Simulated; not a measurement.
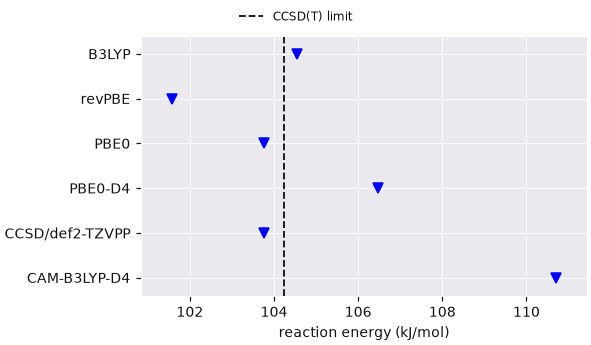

Electronic reaction energy of CH₃BClFO (OB(Cl)CF) + H₂ ([H][H]) → CH₃BClF (FCBCl) + H₂O (O) (SMILES in brackets) at several levels (functionals in def2-TZVPP unless a basis is named), isolated molecules at PBE0-D4 triple-zeta geometries, minima by their frequencies, no zero-point or thermal terms. The line is frozen-core CCSD(T) at the basis limit (MP2 extrapolated from triple and quadruple zeta, plus CCSD(T) less MP2 in a smaller set). No dispersion term is added to B3LYP, revPBE and PBE0. The distance of CCSD/def2-TZVPP to the limit includes basis error.

Q: What do zero-point energy and temperature add?

A: Zero-point change 11.6 kJ/mol; at 298.15 K and 1 bar the CCSD(T) limit plus thermal terms gives an enthalpy of reaction of 114.5 and a free energy of 105.0 kJ/mol (harmonic PBE0-D4 modes, ideal gas).

Q: Give the values.

A:
```tsv
level	kJ/mol	less CCSD(T) limit
B3LYP	104.5	0.3
revPBE	101.6	−2.7
PBE0	103.8	−0.5
PBE0-D4	106.5	2.2
CCSD/def2-TZVPP	103.8	−0.5
CAM-B3LYP-D4	110.7	6.5
CCSD(T) limit	104.2	0.0
```

Note: one conformer of each flexible molecule.
